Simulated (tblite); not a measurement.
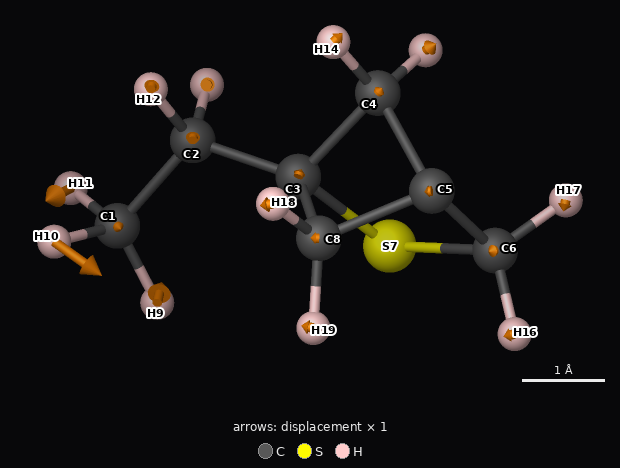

A relaxation of C7H11S (multiplicity 2). The starting structure is drawn; orange arrows show the displacements, at their true length. The two geometries are superimposed by the best rigid fit.

The picture is a ball-and-stick view, seen at a tilt.

Method: GFN2-xTB geometry optimisation, gas phase in tblite 0.8.0. 

> Which element moves most?

Hydrogen: up to 0.74 Å, against 0.15 Å for carbon.

> Describe the change and its energy.

After 69 geometry steps the energy has fallen by 17.2 kcal/mol. The atom that moves furthest after the best rigid fit is an H atom (0.74 Å). Largest moves by element: H 0.74 Å, C 0.15 Å, S 0.07 Å. Among the contacts that change: C–C 1.469 → 1.545 Å, C–C 1.534 → 1.469 Å, C–S 1.836 → 1.900 Å, C–C 1.459 → 1.510 Å. Among the angles between lasting bonds that change: C–C–H 107.4° → 115.1°, C–C–C 87.6° → 80.8°, C–C–C 84.6° → 90.5°. Among other motions, torsion angles change about C–C by about 35°.

Timing: the GFN2-xTB geometry optimisation behind this (19 atoms in its input) took 0.51 s on one thread of Arm Neoverse V1, with a peak memory of 0.18 GiB. The host was shared, so the time is rough.
